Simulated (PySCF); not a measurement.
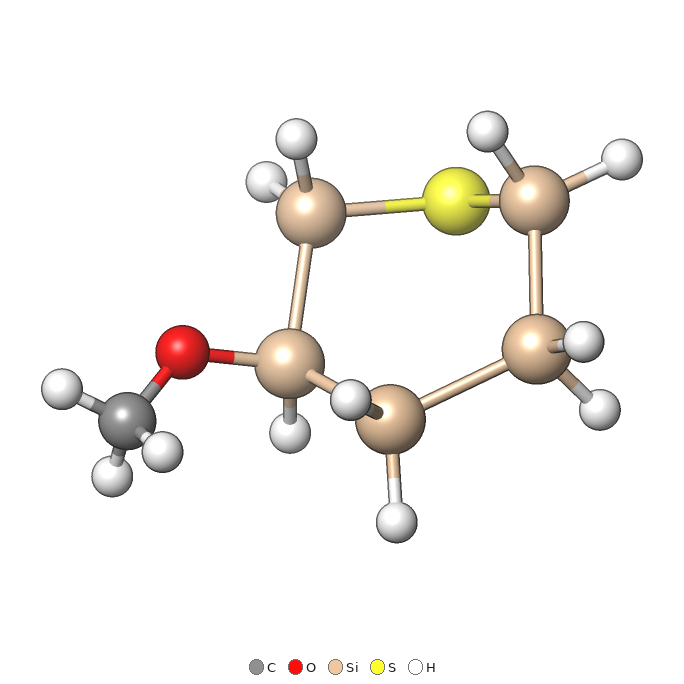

Computed geometry: GFN2-xTB optimisation. No frequency run is at hand to confirm it as a minimum. Method: PBE0/pcSseg-1, gas phase (PySCF 2.14.0).

What does the calculation give?

The species is CH₁₂OSSi₅ (`CO[Si@@H]1[SiH2][SiH2][SiH2]S[SiH2]1`).
- dipole moment: 2.85 D
- HOMO energy (Kohn–Sham orbital): −6.87 eV
- LUMO energy (Kohn–Sham orbital): −1.22 eV
- HOMO–LUMO gap: 5.65 eV

The geometry is semi-empirical. Around Si such bond lengths and angles can be off by a tenth of an ångström or more and by several degrees, and values that hang on the shape move with them.

Cost: the PBE0/pcSseg-1 NMR shielding run behind this (20 atoms in its input) needed 1.7 min of wall time on one thread of Arm Neoverse N1, with a peak memory of 1.1 GiB. The host was shared, so the time is rough.
